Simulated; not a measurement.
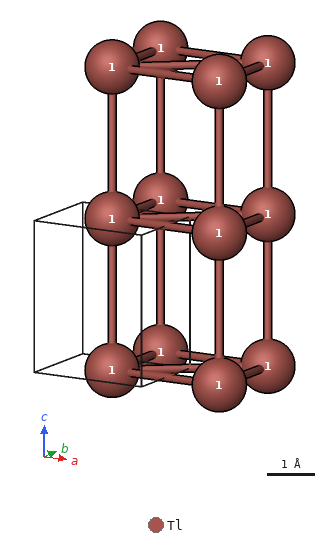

**Figure 1.** The structure as given in the input (ball-and-stick view of the cell of the calculation, repeated 2 × 2 × 2, seen slightly off an axis; atoms are numbered from 1 in the order of the input). An atom can appear more than once, as a periodic image. Near neighbours in the periodic cell (some may lie outside the picture): Tl has 8 Tl at 3.27 to 3.41 Å.

## Band-structure calculation of Tl

Tl (1 atom in the cell), computed with DFT PBE, scalar-relativistic, plane waves, PAW, no spin polarisation.

The structure was made by a generator, so it may or may not be a known phase. Figures and captions count atoms from 1; the log counts them from 0 in places.

### Log
```
scf.n_extra_bands = 6 over 7 filled bands (N_el = 13.0): the run solves 13 bands
Engine: dft, aarch64-unknown-linux-gnu
Pseudopotentials: kind: paw
Pseudopotential: Tl, paw, valence charge 13, recommended cutoff 420 eV (normal), Tl.paw
Functional definition: PBE
  parameter kappa = 0.804
  parameter beta = 0.06672455060314922
  exchange = pbe_x(kappa = kappa, mu = beta*pi^2/3)
  correlation = pbe_c(beta = beta)
Crystal: 1 atoms, lattice volume = 32.959 Å³
Basis set: ecut = 420 eV, 647 PW (Γ), exchange–correlation on 48×48×48 points (8 copies of the dense FFT grid, shifted against one another)
Bands: 13, of which v1, the nominal top of the filled ones, is band 7 counted from 1 (6 counted from 0)
Symmetry: 8 space group operations
Space group: Cmmm (ITA 65), of the structure as read, at distance tolerance 3.2e-5 Å
k-points: 910 of 5832
Non-local potential: Tl, projectors of the file, l = 0: 2, l = 1: 2, l = 2: 2, l = 3: 1
PAW form: soft (Blöchl's): semilocal exchange-correlation on the pseudo side does not see the compensation charge
PAW one-centre angular grid: Tl, 590 points (default); XC on 64 Gauss nodes
Initial density: superposition of atomic densities (neutral atoms: chi_scale 0, normalization atom), corrected by the library's trained network
Initial wavefunctions: pseudopotential atomic-orbital guess
Functional: x = pbe(κ = 0.804, μ = 0.2195149727645171), c = pbe(β = 0.06672455060314922)
SCF iter   1: F=—  HF=-11444.070139 eV  |F-HF|=—  |Δ(HF+E_count)|=         —  Δρ=8.27e-4  dr2=2.58e-4  ethr=1.77e-3  ⟨swp⟩=5.5  Hψ=71921  notcnv=0  defer=136
preconditioner: auto → none  [metal: Δε(μ)=0.048 eV  Ē_g=19.284 eV  σ=0.100 eV  W_gap=0.27  n_scr=8 (ndim 8)  ℏωp=23.3 eV  f_vac=0.000  D(μ)=0.48/eV (n_scr^D=0)  sad-step TF]
SCF iter   2: F=—  HF=-11444.069600 eV  |F-HF|=—  |Δ(HF+E_count)|=   5.39e-4  Δρ=5.20e-4  dr2=1.16e-4  ethr=1.98e-6  ⟨swp⟩=2.0  Hψ=24466  notcnv=0  defer=240
SCF iter   3: F=—  HF=-11444.069608 eV  |F-HF|=—  |Δ(HF+E_count)|=   7.92e-6  Δρ=1.16e-4  dr2=7.12e-6  ethr=8.95e-7  ⟨swp⟩=2.0  Hψ=15885  notcnv=0  defer=240
SCF iter   4: F=—  HF=-11444.069607 eV  |F-HF|=—  |Δ(HF+E_count)|=   1.31e-6  Δρ=3.35e-5  dr2=3.43e-7  ethr=5.48e-8  ⟨swp⟩=2.0  Hψ=15767  notcnv=0  defer=240
iter 5 did not close the SCF: its close was put off for the readings that it lacked (scf_convergence_deferred on its scf_iter line)
SCF iter   5: F=-11444.069607 eV  HF=-11444.069607 eV  |F-HF|=2.25e-8  |Δ(HF+E_count)|=   2.61e-7  Δρ=6.65e-6  dr2=1.83e-8  ethr=2.64e-9  ⟨swp⟩=2.1  Hψ=15828  notcnv=0  defer=240
SCF iter   6: F=-11444.069607 eV  HF=-11444.069607 eV  |F-HF|=3.42e-10  |Δ(HF+E_count)|=   2.63e-8  Δρ=1.70e-6  dr2=9.16e-10  ethr=1.41e-10  ⟨swp⟩=8.4  Hψ=65556  notcnv=0
SCF 1 converged in 6 iterations: F = -11444.069607 eV  dr2 = 9.16e-10
  greatest PAW one-centre occupation: 0.963 electrons in one spin orbital (limit 2), on the Tl atom at site 0 (counted from 0), in its partial waves of l = 2
NSCF: frozen V_eff on 158 k-points
NSCF: frozen V_eff on 1596 k-points
SCF converged after 6 iterations
Free energy (F): -11444.069607 eV
Harris-Foulkes:  -11444.069607 eV  (|F-HF|=3.42e-10)
Internal energy: -11444.067195 eV  (E = F + TS)
E sigma→0 (E₀):  -11444.068401 eV
Entropy (-TS):   -0.002412 eV (-2.412 meV/atom)
Fermi energy:    8.671360 eV
--- Per-component energies (eV) ---
  E_band       = -16.009520
  E_kinetic    = 333.093586
  E_local      = -977.145166  (includes V_loc(G=0)·N_el)
  E_nonlocal   = 317.103480
  E_hartree    = 362.660860
  E_xc         = -230.347270
  E_vxc        = -141.620482  (∫ρ·V_xc dr)
  E_paw        = -10164.162288  (= ΣΔE_a)
  E_vpaw       = -272.762206  (= ΣTr[D̂ρ^β])
  E_aug_tail   = 0.000033  (compensation charges beyond the density's cutoff)
  E_ewald      = -1085.270430
  E_smearing   = -0.002412  (= −TS)
  E_closure    = 0.000000  (closes the sum)
  Σ components = -11444.069607   (vs F -11444.069607, Δ=0.00e0)
--- Forces (eV/Å), atoms counted from 1 ---
  atom   1  Tl     0.00000000     0.00000000     0.00000000
  max |Σ_I F_I| component: 1.26e-29 eV/Å
--- Stress (GPa, compression-positive) ---
       -0.023494       0.000000       0.000000
        0.000000      -0.009998       0.000000
        0.000000       0.000000      -0.007178
  P = ⅓ Tr σ = -0.0136 GPa (-0.136 kbar)
--- Band table (eV; the first three rows and the last of 910) ---
  k-point 0: bands = ["-3.4664", "-3.0345", "-3.0326", "-2.6196", "-2.6193", "-0.7859", "14.7322", "17.1294", "17.1395", "18.2482", "19.5048", "21.3228", "22.2177"]
  k-point 1: bands = ["-3.4499", "-3.0333", "-3.0315", "-2.6267", "-2.6264", "-0.7408", "14.1109", "17.1907", "17.2007", "18.9192", "19.5416", "21.3398", "22.2358"]
  k-point 2: bands = ["-3.4032", "-3.0301", "-3.0282", "-2.6470", "-2.6466", "-0.6044", "12.8794", "17.3715", "17.3816", "19.6511", "20.2497", "21.4427", "22.2889"]
  k-point 909: bands = ["-3.2279", "-3.2183", "-2.9260", "-2.5162", "-2.4069", "5.5562", "8.2918", "8.8975", "13.5298", "15.9007", "18.9194", "20.5939", "21.5573"]
--- Löwdin populations: 1 site ---
  site symbol       q [e]
     0     Tl     12.9854
  spilling = 0.001120 (of n_electrons = 13.000000)
--- Bader charges: 1 site ---
  site symbol  charge [e]  shift [e]
     0     Tl      0.0000     0.0000
  estimated error of the sums over rays = 1.1e-6 e
```

### File bader_charges.tsv
```
# site	symbol	x_ang	y_ang	z_ang	partial_charge_e	electrons	volume_ang3	relative_density_drop	shared_charge_e	partial_wave_shift_e
# quadrature_error_electrons = 1.1e-6
0	Tl	1.7059	0.0000	0.0000	0.00000	81.00000	32.96	-	0.00000	0.00000
```

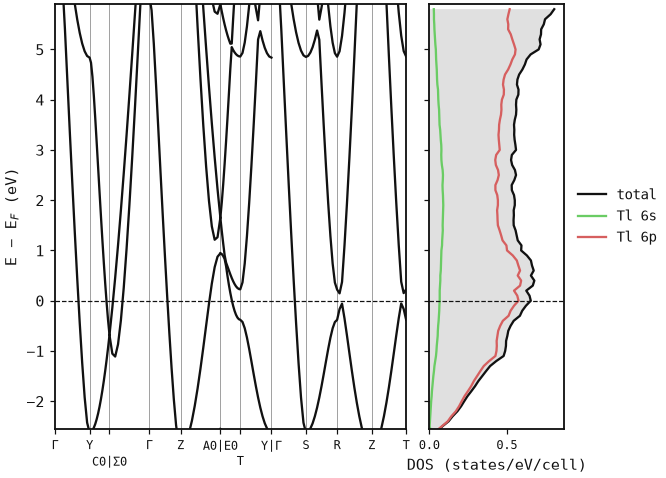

**Figure 2.** Band structure along Γ–Y–C0|Σ0–Γ–Z–A0|E0–T–Y|Γ–S–R–Z–T and density of states (projected on Löwdin-orthogonalised atomic shells), with energies from the Fermi level. Bands cross the Fermi level: a metal at this level of theory.

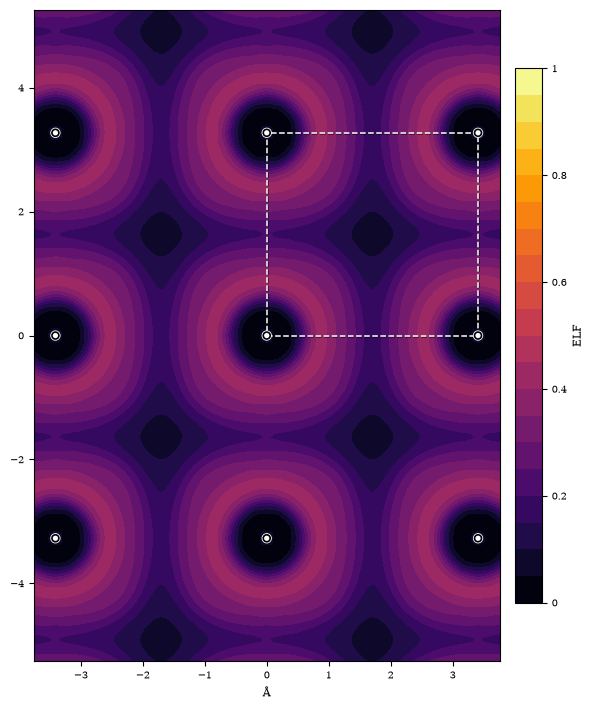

**Figure 3.** ELF on the (100) plane of the conventional cell. Circles mark the nuclei in the plane (Tl). Atoms in the plane: Tl. Tl–Tl (3.27 Å): the ELF is about 0.20 at the midpoint; no shared electron pair. Tl–Tl (3.41 Å): the ELF is about 0.15 at the midpoint (no shared electron pair). The fields are those of the smooth PAW valence density.

This output came from the following input.

### The input
```yaml
crystal:
  lattice:
    - [1.7058928343, -2.9527106468, 0.0]
    - [1.7058928343, 2.9527106468, 0.0]
    - [0.0, 0.0, 3.2716665969]
  atoms:
    - { symbol: Tl, position: [0.5, 0.5, 0.0] }
basis:
  ecutwfc: 420
kpoints:
  mp_grid: { grid: [18, 18, 18] }
  band_path:
    path:
      - [[0.0, 0.0, 0.0], [-0.5, 0.5, 0.0], [-0.33344527, 0.66655473, 0.0]]
      - [[0.33344527, 0.33344527, 0.0], [0.0, 0.0, 0.0], [0.0, 0.0, 0.5], [0.33344527, 0.33344527, 0.5]]
      - [[-0.33344527, 0.66655473, 0.5], [-0.5, 0.5, 0.5], [-0.5, 0.5, 0.0]]
      - [[0.0, 0.0, 0.0], [0.0, 0.5, 0.0], [0.0, 0.5, 0.5], [0.0, 0.0, 0.5], [-0.5, 0.5, 0.5]]
    npoints: 14
hamiltonian:
  xc: pbe
scf:
  occupations: { method: gaussian, width: 0.1 }
  n_extra_bands: 6
output:
  forces: true
  stress: true
  eigenvalues: true
  populations: true
  dos: { projected: true, de: 0.02, nscf_kmesh: { grid: [22, 22, 22] } }
  bader: true
  write_density: true
  write_potential: true
  elf: true
  volumetric_format: npy
```

Command:
```bash
dft run input.yaml --threads 1 --pin off --max-ram 2560MiB --backend cpu --events-out ev --progress --plain --runs-dir out
```

### Summary

| quantity | value |
| --- | --- |
| outcome | converged |
| space group (tolerance 0.01 Å) | P6/mmm (191) |
| electrons treated | 13 |
| free energy | −11444.0696 eV |
| Fermi energy | 8.671 eV |
| gap on the k-point mesh | none (metallic) |
| pressure | −0.01 GPa |
| largest force (length of the vector) | under 0.001 eV/Å |
| hardware | 1 thread of Arm Neoverse V2, 112 GiB of memory available, shared host |
| wall time | 43 s |
| peak memory | 0.71 GiB |

Spin–orbit coupling is left out, which matters for Tl.
